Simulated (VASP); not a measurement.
# Electron bands of SnSe monolayer

SnSe monolayer, with a = 4.490 Å and b = 4.269 Å in the plane. The plot shows bands taken from a PBE calculation with spin–orbit coupling by VASP (a plane-wave cutoff of 350 eV and 7 × 7 × 1 k-points). Dots are the computed points. Zero is the top of the valence band.

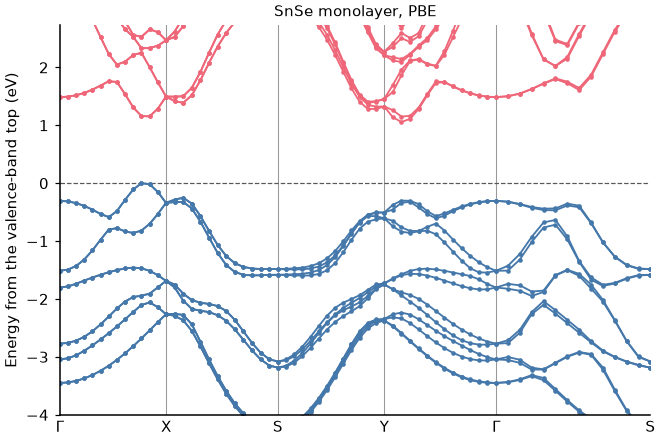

On the lines shown, the highest filled state is between X and Γ (about 23 % of the way from X), the lowest empty one between Y and Γ (about 15 % of the way from Y). The gap between them is 1.06 eV and indirect; the smallest vertical gap is 1.16 eV, between X and Γ (about 23 % of the way from X). PBE as a rule gives too small a gap, so the measured one is probably larger.

Measured cost: 3.1 min on 4 MPI ranks of AMD EPYC 9R14 (Zen 4), shared host (VASP, SCF and bands, PBE+D3(BJ), spin-orbit, SnSe, 4 atoms, k-mesh 7×7×1, cutoff 350 eV).
